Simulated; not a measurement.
```sh
dft run in.yaml --threads 2 --pin off --events-out ev --progress --plain --max-ram 4352MiB
```

```yaml
crystal:
  periodic: [false, false, false]
  atoms:
    - {symbol: F, position_ang: [1.627096, -0.749677, 0.889800]}
    - {symbol: C, position_ang: [-0.527527, 0.701456, -0.312537]}
    - {symbol: C, position_ang: [-1.325476, -0.184661, -0.703682]}
    - {symbol: F, position_ang: [-2.063976, -1.070242, -1.063330]}
    - {symbol: H, position_ang: [-0.703406, 1.770983, -0.444459]}
    - {symbol: H, position_ang: [2.446702, -0.739292, 1.323600]}
    - {symbol: H, position_ang: [0.395696, 0.330444, 0.191163]}
basis:
  gaussian: {orbitals: def2-TZVPP}
total_charge: 1
hamiltonian: {xc: r2scan, dispersion: d4}
```

Describe the molecule in this file.

The species is C2H3F2(+). Judged by distances it falls into 2 fragments: HF, C2H2F. This geometry has Cs symmetry. All atoms lie on one plane. Coordination: 1 C trigonal planar; 1 C linear.

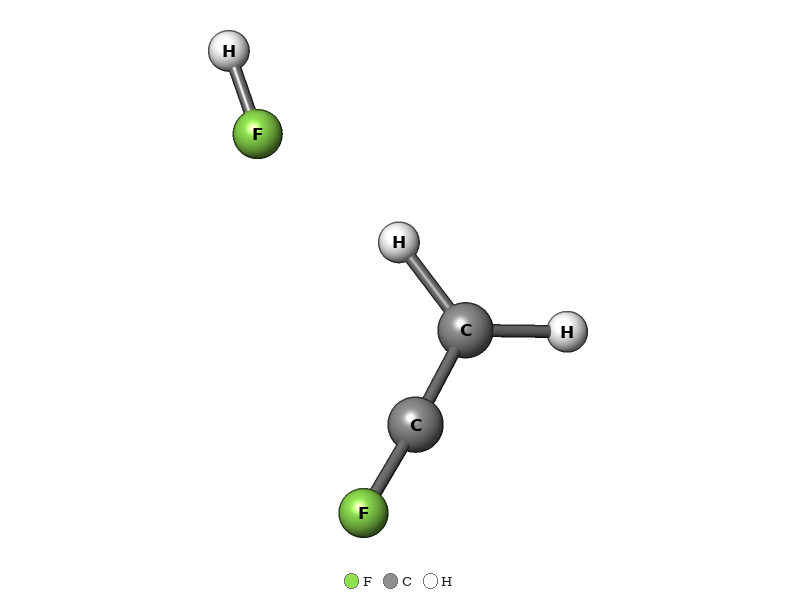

The r2SCAN-D4/def2-TZVPP run behind this (7 atoms in its input) needed 2.4 s of wall time on 2 threads of Arm Neoverse V1. The host was shared, so the time is rough. The program was a development build.
